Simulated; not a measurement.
A series of calculations on GeNH₅OCl₂

**1. Relaxation**

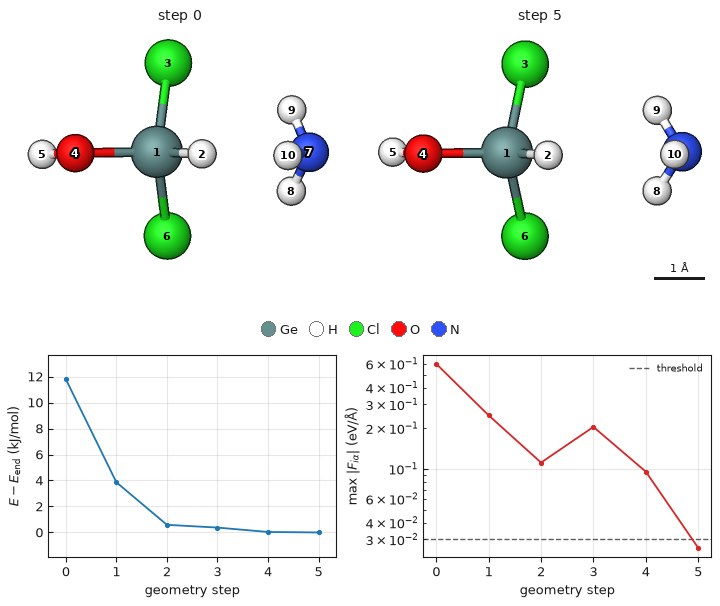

First and last geometry of a relaxation of GeNH5OCl2, with the history of the run. Style: ball-and-stick. Shown face on.

The run was meant to prepare an end point of a later path (reaction) calculation, from a guessed geometry; whether the relaxed structure still is that end point isn't judged here.

All numbers below come from RKS PBE/def2-SVP. Settings: no spin polarisation; force threshold 0.03 eV/Å; at most 50 steps.

> Did the run converge, and what did it change?

It converged. After 5 geometry steps the energy has fallen by 11.8 kJ/mol. Largest force component: 0.6 eV/Å at the start, 0.026 eV/Å at the end. The atom that moves furthest after the best rigid fit is H10 (0.55 Å). By element the largest moves are H 0.55 Å, N 0.30 Å, O 0.25 Å, Ge 0.22 Å, Cl 0.13 Å. Some distances before and after: N7–H10 1.040 → 1.028 Å, Ge1–H2 1.544 → 1.535 Å.

**2. Relaxation**

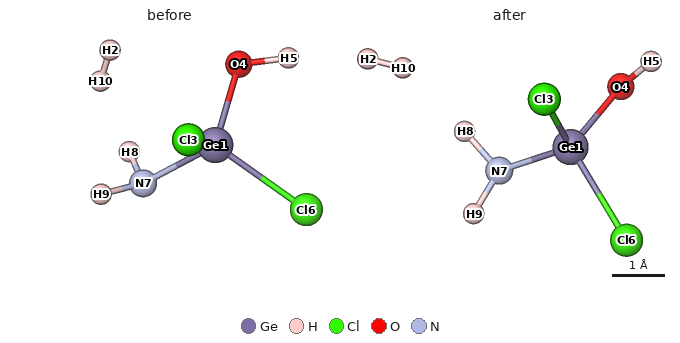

The structure of GeNH$_{5}$OCl$_{2}$ before (left) and after (right) a relaxation, at one scale.

A ball-and-stick model, seen face on.

The run was meant to prepare an end point of a later path (reaction) calculation, from a guessed geometry; whether the relaxed structure still is that end point isn't judged here.

Level of theory: RKS PBE/def2-SVP. (no spin polarisation; force threshold 0.03 eV/Å; at most 50 steps)

Q: Summarise the run.

A: The largest move after the best rigid fit is that of H2, 1.62 Å. By element the largest moves are H 1.62 Å, O 1.02 Å, Cl 0.94 Å, N 0.50 Å, Ge 0.37 Å. Near-neighbour distances that change, for instance: Ge1–N7 1.876 → 1.817 Å, H2–H10 0.722 → 0.769 Å, Ge1–Cl3 2.170 → 2.192 Å, Ge1–Cl6 2.173 → 2.165 Å. Bond angles that change, for instance: Cl3–Ge1–O4 113.6° → 106.9°, O4–Ge1–Cl6 106.3° → 112.7°, Cl3–Ge1–N7 110.7° → 116.8°. Among other motions, groups turn about Ge1–N7 by about 75°, Ge1–O4 by about 55°. The energy falls by 33.0 kJ/mol in 37 accepted moves (43 points after the start). Largest force component: 1.9 eV/Å at the start, 0.02 eV/Å at the end. The line search rejected the trial steps at points 5, 8, 14, 16, 22, 36 of the run, counted from 0. The forces were under the threshold at step 17 (counted from 0), but the run went on from there. Cost: 56 s on 4 threads of Arm Neoverse V2, on a shared host, peak memory 0.19 GiB.

**3. Path**

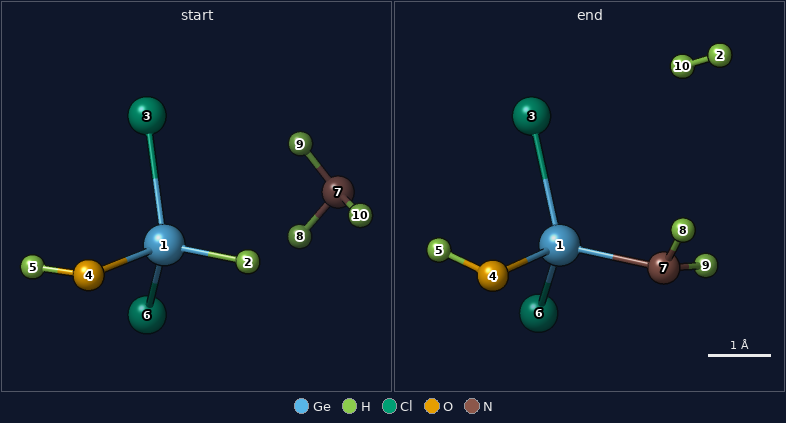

The two relaxed end points of a path for GeNH₅OCl₂, made up at the start of GeH2OCl2 and NH3. A ball-and-stick model, seen at a tilt.

Computed with RKS PBE/def2-SVP.

Settings: 5 movable images; climbing image; force threshold 0.03 eV/Å; iteration limit 60.

Start:
```xyz
10

Ge   -0.3184    0.2397   -0.0139
H    -0.2674    0.2946    1.5189
Cl    1.6502    0.4111   -0.9225
O    -1.3207    1.6178   -0.5175
H    -1.4173    1.6727   -1.4879
Cl   -1.2046   -1.6027   -0.7561
N     1.6365   -2.4120    1.4634
H     0.8253   -2.7204    0.9114
H     2.1582   -1.7685    0.8539
H     1.2579   -1.8364    2.2266
```

End:
```xyz
10

Ge   -0.0923   -0.5885   -0.6088
H     2.1044   -0.2413    3.1063
Cl    1.5312    0.8786   -0.4707
O    -1.6120    0.3060   -0.4120
H    -1.5485    1.1798   -0.8439
Cl    0.0848   -1.5196   -2.5549
N    -0.1039   -1.9146    0.6330
H    -0.0059   -1.5634    1.5933
H     0.6198   -2.6216    0.4595
H     2.0222   -0.0194    2.3742
```

What barrier does the band find between them, and by what path?

The highest point, image 2, lies 153.7 kJ/mol above the start and 142.7 kJ/mol above the end; the end is at +11.0 kJ/mol relative to the start. Breaking: Ge1–H2 (1.53 → 1.87 at the top → 4.33 Å), N7–H10 (1.03 → 1.34 at the top → 3.34 Å). Forming: Ge1–N7 (3.61 → 1.98 at the top → 1.82 Å), H2–H10 (2.71 → 1.05 at the top → 0.77 Å). The band converged in 31 iterations. The largest component of the band force went from 61 to 0.021 eV/Å. The climbing image converged on the top of the path. Its vibrational analysis gives one imaginary mode (1334i cm⁻¹), as a transition state must have.

Energies of the converged images:

```json
{"image": "0", "path (Å)": "0.00", "E (kJ/mol)": "0.0"}
{"image": "1", "path (Å)": "2.73", "E (kJ/mol)": "7.4"}
{"image": "2", "path (Å)": "5.45", "E (kJ/mol)": "153.7"}
{"image": "3", "path (Å)": "6.78", "E (kJ/mol)": "23.4"}
{"image": "4", "path (Å)": "8.10", "E (kJ/mol)": "16.5"}
{"image": "5", "path (Å)": "9.42", "E (kJ/mol)": "11.8"}
{"image": "6", "path (Å)": "10.74", "E (kJ/mol)": "11.0"}
```

The geometry at the top of the path:

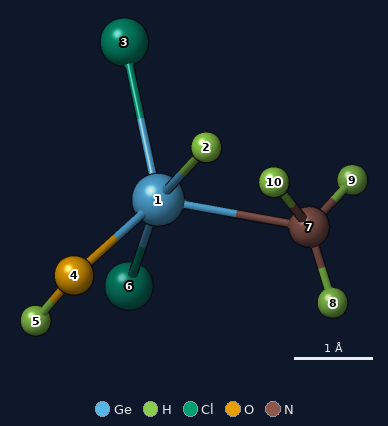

Limits of the set-up: the start holds two separate molecules, 2.7 Å apart at their closest, whose relative position is a soft coordinate and is computed without a dispersion correction.

Cost: 3 min on 4 threads of Arm Neoverse V2, with other jobs on the host, peak memory 0.19 GiB.
